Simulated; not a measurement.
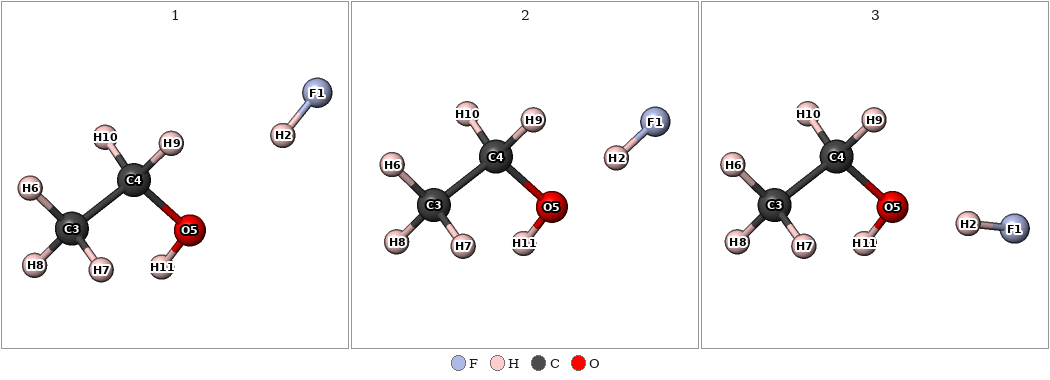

The pair FH···C₂H₆O. The turn is about an axis along (0.97, 0.22, 0.13) in the frame of the relaxed pair, normal to the line between the partners. Coordinates scanned: (1) distance O5···H2; (2) turn of F1, H2 about O5. The grid has 15 × 15 points. Points are written as (first, second). Energies: kJ/mol, counted from the lowest grid point. These are results of RKS SPW92 (LDA)/def2-SVPD, not measurements.

The numbered pictures are structures from this grid.

Rank them by energy, lowest first.

Answer. 2, at (1.502 Å, 0.0°): 0 kJ/mol; 3, at (1.590 Å, −42.9°): 22 kJ/mol; 1, at (2.387 Å, 8.6°): 44 kJ/mol.

The map, with the structures marked:

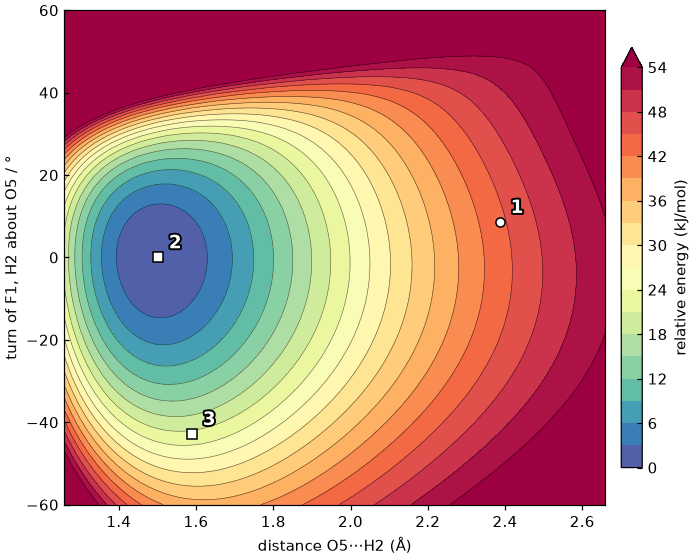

The picture shows filled contours, one colour for all values above the top of the scale. Between grid points the surface is interpolated.

Time and hardware: a run of the calculation behind this (11 atoms in its input) took 9.1 min of wall time on one thread of AMD EPYC 7R43 (Zen 3). The host was shared with other jobs. The program was a development build.
